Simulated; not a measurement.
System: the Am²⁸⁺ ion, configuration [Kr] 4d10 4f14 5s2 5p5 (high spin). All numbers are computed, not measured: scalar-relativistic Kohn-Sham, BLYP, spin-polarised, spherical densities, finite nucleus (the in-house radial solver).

```
Z 95
configuration [Kr] 4d10 4f14 5s2 5p5
relativity scalar-relativistic
functional b88,lyp
spin polarised
nucleus finite rms 5.9048 fm
c 137.035999084
```

Wanted: the electron density ρ(r) on a logarithmic scale.

The density falls from 3.2×10⁶ electrons/bohr³ at the inner end (r = 0.00053 bohr) to 0.001 at r = 1.46 bohr, a common measure of the size of an atom or ion. The steps in the slope mark the shells; the radial density has its minima at 0.016, 0.071 and 0.20 bohr.

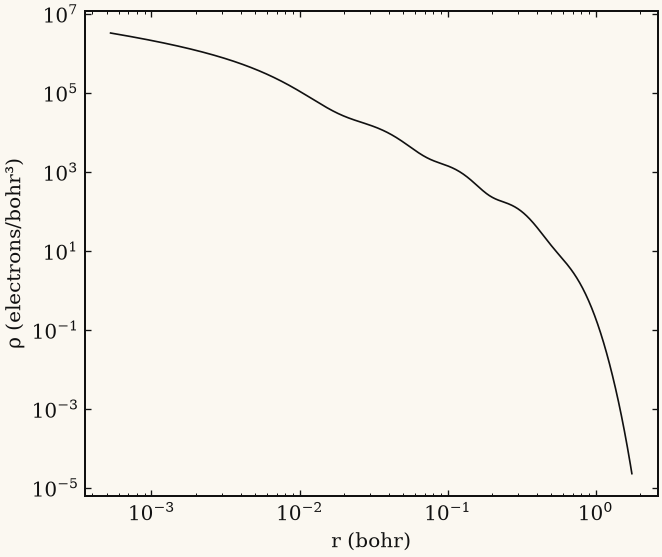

Cost: the run behind this took 0.33 s (wall time) on one thread (processor not recorded).
